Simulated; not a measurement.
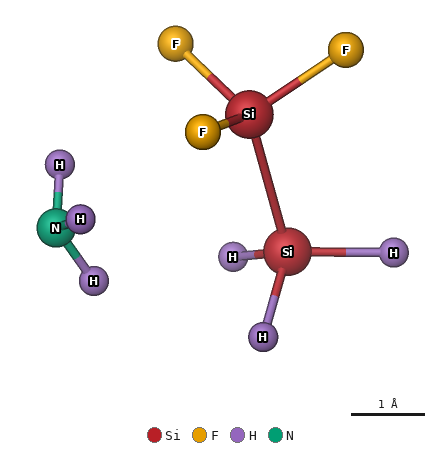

Si2NH6F3, before the relaxation. A ball-and-stick model, seen from a free direction.

The run was meant to prepare an end point of a later path (reaction) calculation, from a guessed geometry; whether the relaxed structure still is that end point isn't judged here.

Computed with UKS BLYP-D4/def2-SVP.

Input file:
```yaml
crystal:
  periodic: [false, false, false]
  atoms:
    - { symbol: Si, position_ang: [-0.597663, 0.793694, 0.928549] }
    - { symbol: Si, position_ang: [0.210984, -1.307777, 0.785793] }
    - { symbol: F, position_ang: [-1.828474, 1.105048, -0.101795] }
    - { symbol: F, position_ang: [-1.209576, 1.065814, 2.414144] }
    - { symbol: F, position_ang: [0.525642, 1.959427, 0.705557] }
    - { symbol: H, position_ang: [0.761851, -0.486985, -1.751969] }
    - { symbol: "N", position_ang: [0.489681, 0.470699, -1.982431] }
    - { symbol: H, position_ang: [0.046047, -1.9936, 2.110244] }
    - { symbol: H, position_ang: [-0.552242, -2.069439, -0.254374] }
    - { symbol: H, position_ang: [1.666461, -1.274482, 0.43416] }
    - { symbol: H, position_ang: [-0.5191, 0.597285, -1.879082] }
    - { symbol: H, position_ang: [1.006391, 1.140315, -1.408797] }
magnetization:
  spin_polarized: true
basis:
  gaussian: { orbitals: def2-SVP }
hamiltonian:
  xc: blyp
  dispersion: d4
relax:
  f_tol: 0.03
  max_steps: 50
```

Launched with:
```bash
dft run input.yaml --threads 4 --pin off --max-ram 5120MiB --backend cpu --events-out ev --progress --plain --runs-dir out
```

### Predict the outcome.

The largest move after the best rigid fit is that of H6, 0.21 Å. Largest moves by element: H 0.21 Å, N 0.14 Å, F 0.10 Å, Si 0.10 Å. Among the contacts that change: Si1–Si2 2.256 → 2.345 Å. Bond angles that change, for instance: H11–N7–H12 111.2° → 108.4°. Over 4 geometry steps the energy falls by 1.69 kcal/mol. Largest force component: 1 eV/Å at the start, 0.016 eV/Å at the end. The run took 22 s on 4 threads of Arm Neoverse N1, with other jobs on the host, peak memory 0.2 GiB.

History of the run:

| step | E − E(0), kcal/mol | largest force component, eV/Å |
| --- | --- | --- |
| 0 | 0.00 | 1.0401 |
| 1 | -1.52 | 0.3083 |
| 2 | -1.61 | 0.1447 |
| 3 | -1.67 | 0.0330 |
| 4 | -1.69 | 0.0157 |

The structure at the end:

```xyz
12

Si   -0.6355    0.8257    1.0119
Si    0.2109   -1.3543    0.8384
F    -1.8465    1.1165   -0.0430
F    -1.2419    1.1279    2.4907
F     0.5034    1.9642    0.7463
H     0.8115   -0.4610   -1.9509
N     0.5205    0.5087   -2.1160
H     0.0370   -2.0546    2.1528
H    -0.5445   -2.0906   -0.2236
H     1.6665   -1.2907    0.4953
H    -0.4888    0.5873   -1.9496
H     1.0073    1.1209   -1.4522
```

The end point in the same view:

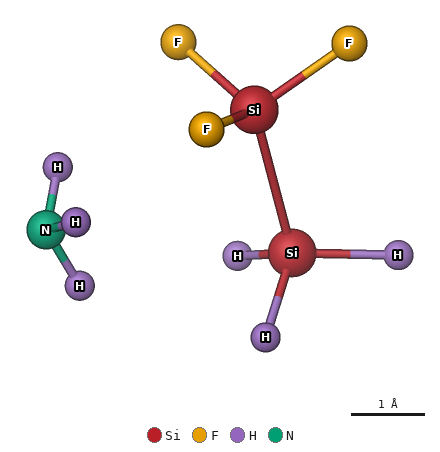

Limits of the set-up: the start holds two separate molecules, 2.3 Å apart at their closest, whose relative position is a soft coordinate.
